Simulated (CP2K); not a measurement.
# AlSiH2F3 (SMILES F[Si](F)(F)[AlH2]) at PM3

What is the vertical electron affinity of AlSiH2F3 at PM3? 

Program for the calculation: CP2K 2026.2.

3 further runs of the same task are left out: 2 that didn't finish, 1 set aside as unsound or not needed.

### Step 1. Starting point

AlSiH2F3: 7 atoms, total charge 0, spin state singlet. SMILES: `F[Si](F)(F)[AlH2]`. The shape comes from GFN2-xTB, which is rough for such elements, and wasn't checked as a minimum.

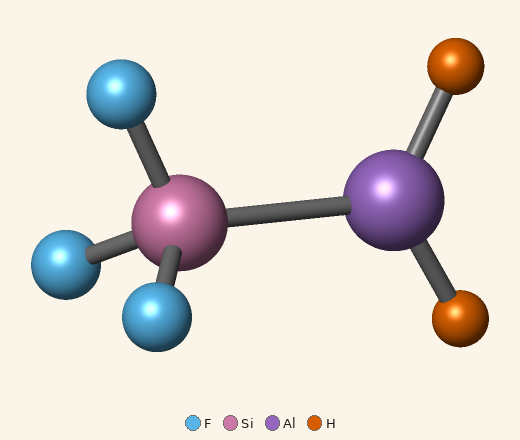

The structure, seen from a chosen angle (fluorine blue, silicon pink, aluminium purple, hydrogen orange).

### Step 2. The energy at PM3

Input file job.inp:

```
&GLOBAL
  PROJECT_NAME job
  RUN_TYPE ENERGY
  PRINT_LEVEL MEDIUM
&END GLOBAL

&FORCE_EVAL
  METHOD QS
  &DFT
    CHARGE 0
    MULTIPLICITY 1
    &QS
      METHOD PM3
      EPS_DEFAULT 1.0E-10
      &SE
        &COULOMB
          CUTOFF [angstrom] 50
          RC_RANGE [angstrom] 0
        &END COULOMB
        &EXCHANGE
          CUTOFF [angstrom] 50
          RC_RANGE [angstrom] 0
        &END EXCHANGE
      &END SE
    &END QS
    &POISSON
      PERIODIC NONE
      POISSON_SOLVER ANALYTIC
    &END POISSON
    &SCF
      SCF_GUESS ATOMIC
      EPS_SCF 1.0E-06
      MAX_SCF 80
      ADDED_MOS 4
      &DIAGONALIZATION
        ALGORITHM STANDARD
      &END DIAGONALIZATION
      &MIXING
        METHOD DIRECT_P_MIXING
        ALPHA 0.4
      &END MIXING
    &END SCF
    &PRINT
      &MOMENTS
        PERIODIC F
        REFERENCE COM
        MAX_MOMENT 1
      &END MOMENTS
      &MO ON
        ENERGIES T
        OCCUPATION_NUMBERS T
        NDIGITS 6
        &EACH
          QS_SCF 0
        &END EACH
        ADD_LAST NUMERIC
      &END MO
      &HIRSHFELD OFF
      &END HIRSHFELD
    &END PRINT
  &END DFT
  &SUBSYS
    &CELL
      ABC [angstrom] 13.2 14.5 14
      PERIODIC NONE
    &END CELL
    &COORD
      SCALED T
      F    0.51374848   0.44181862   0.64256357
      Si   0.50520833   0.44593724   0.52835429
      F    0.45756136   0.34619172   0.50751357
      F    0.62133030   0.42852552   0.49987000
      Al   0.41855379   0.58283310   0.46712214
      H    0.37866970   0.65380828   0.54153071
      H    0.40589545   0.59469655   0.35743643
    &END COORD
  &END SUBSYS
&END FORCE_EVAL
```

On the command line:

```bash
$ OMP_NUM_THREADS=1 cp2k.psmp job.inp > job.out
```

Log:

```text
CP2K| version string:                                       CP2K version 2026.2
[...]
 GLOBAL| Method name                                                        CP2K
[...]
 GLOBAL| Run type                                                         ENERGY
[...]
                             - Atoms:                                          7
[...]
                             - Spherical basis functions:                     22
[...]
 Number of electrons:                                                         30
[...]
     1 P_Mix/Diag. 0.40E+00    0.0     0.72500436       -50.9958537345 -5.10E+01
[...]
    21 DIIS/Diag.  0.29E-06    0.0     0.00000056       -54.2491857871 -1.33E-12
  *** SCF run converged in    21 steps ***
  Core-core repulsion energy [eV]:                           1708.26687301056177
  Core Hamiltonian energy [eV]:                             -2560.87171231945376
  Two-electron integral energy [eV]:                        -1247.18115809894857
  Electronic energy [eV]:                                   -3184.46229136892816
  Total energy [eV]:                                        -1476.19541835836640
  Atomic reference energy [eV]:                              1468.47452961168028
  Heat of formation [kcal/mol]:                              -178.04793835442914
[...]
 SE_DIPOLE| Moment [Debye]          1.19679974      -2.06948010       1.14101204
 SE_DIPOLE| Derivative [a.u.]       0.00000000       0.00000000       0.00000000
 ENERGY| Total FORCE_EVAL ( QS ) energy [hartree]            -54.249185787098170
[...]
```

It took 0.3 s on 1 thread of Arm Neoverse V1, shared host.

### Step 3. The doublet anion at the same level

Input file qs.inp:

```
&GLOBAL
  PROJECT qs
  RUN_TYPE ENERGY
  PRINT_LEVEL MEDIUM
&END GLOBAL

&FORCE_EVAL
  METHOD QS
  &DFT
    CHARGE -1
    MULTIPLICITY 2
    UNRESTRICTED_KOHN_SHAM T
    &QS
      METHOD PM3
      EPS_DEFAULT 1.0E-10
      &SE
        &COULOMB
          CUTOFF [angstrom] 50
          RC_RANGE [angstrom] 0
        &END COULOMB
        &EXCHANGE
          CUTOFF [angstrom] 50
          RC_RANGE [angstrom] 0
        &END EXCHANGE
      &END SE
    &END QS
    &POISSON
      PERIODIC NONE
      POISSON_SOLVER ANALYTIC
    &END POISSON
    &SCF
      SCF_GUESS ATOMIC
      EPS_SCF 1.0E-06
      MAX_SCF 80
      &DIAGONALIZATION
        ALGORITHM STANDARD
      &END DIAGONALIZATION
      &MIXING
        METHOD DIRECT_P_MIXING
        ALPHA 0.4
      &END MIXING
    &END SCF
    &PRINT
      &MOMENTS
        PERIODIC F
        REFERENCE COM
        MAX_MOMENT 1
      &END MOMENTS
      &MO ON
        ENERGIES T
        OCCUPATION_NUMBERS T
        NDIGITS 6
        &EACH
          QS_SCF 0
        &END EACH
        ADD_LAST NUMERIC
      &END MO
      &HIRSHFELD OFF
      &END HIRSHFELD
    &END PRINT
  &END DFT
  &SUBSYS
    &CELL
      ABC 13.2 14.5 14
      PERIODIC NONE
    &END CELL
    &COORD
      SCALED T
      F    0.51374848   0.44181862   0.64256357
      Si   0.50520833   0.44593724   0.52835429
      F    0.45756136   0.34619172   0.50751357
      F    0.62133030   0.42852552   0.49987000
      Al   0.41855379   0.58283310   0.46712214
      H    0.37866970   0.65380828   0.54153071
      H    0.40589545   0.59469655   0.35743643
    &END COORD
  &END SUBSYS
&END FORCE_EVAL
```

On the command line:

```bash
$ OMP_NUM_THREADS=1 cp2k.psmp qs.inp > qs.out
```

Log:

```text
CP2K| version string:                                       CP2K version 2026.2
[...]
 GLOBAL| Method name                                                        CP2K
[...]
 GLOBAL| Run type                                                         ENERGY
[...]
                             - Atoms:                                          7
[...]
                             - Spherical basis functions:                     22
[...]
 Number of electrons:                                                         16
[...]
     1 P_Mix/Diag. 0.40E+00    0.0     0.37214608       -51.3280842232 -5.13E+01
[...]
    40 DIIS/Diag.  0.53E-06    0.0     0.00000068       -54.3964225757  1.03E-12
  *** SCF run converged in    40 steps ***
  Core-core repulsion energy [eV]:                           1708.26687301056177
  Core Hamiltonian energy [eV]:                             -2586.53993089058031
  Two-electron integral energy [eV]:                        -1203.85775450376809
  Electronic energy [eV]:                                   -3188.46880814246424
  Total energy [eV]:                                        -1480.20193513190247
  Atomic reference energy [eV]:                              1468.47452961168028
  Heat of formation [kcal/mol]:                              -270.44041737010321
[...]
 SE_DIPOLE| Moment [Debye]         -2.41038961       4.18596858      -1.73583366
 SE_DIPOLE| Derivative [a.u.]       0.00000000       0.00000000       0.00000000
 ENERGY| Total FORCE_EVAL ( QS ) energy [hartree]            -54.396422575739876
[...]
```

Run time: 0.36 s. Hardware: 1 thread of Arm Neoverse V1, shared host.

### Step 4. Outcome

At PM3:

| quantity | value |
| --- | --- |
| singlet AlSiH2F3: total energy | -54.24919 Eh |
| singlet AlSiH2F3: dipole moment | 2.65 D |
| singlet AlSiH2F3: HOMO energy | -9.56 eV |
| singlet AlSiH2F3: LUMO energy | -3.00 eV |
| singlet AlSiH2F3: HOMO–LUMO gap | 6.56 eV |
| singlet AlSiH2F3: heat of formation | -178.0 kcal/mol |
| doublet anion: total energy | -54.39642 Eh |
| doublet anion: HOMO energy (highest over α and β) | -4.67 eV |
| doublet anion: heat of formation | -270.4 kcal/mol |
| vertical electron affinity (to the doublet anion) | 4.007 eV |

In words: At fixed nuclei the extra electron is bound by 4.01 eV (387 kJ/mol). A minimal valence basis can't be trusted even for the sign of an electron affinity.
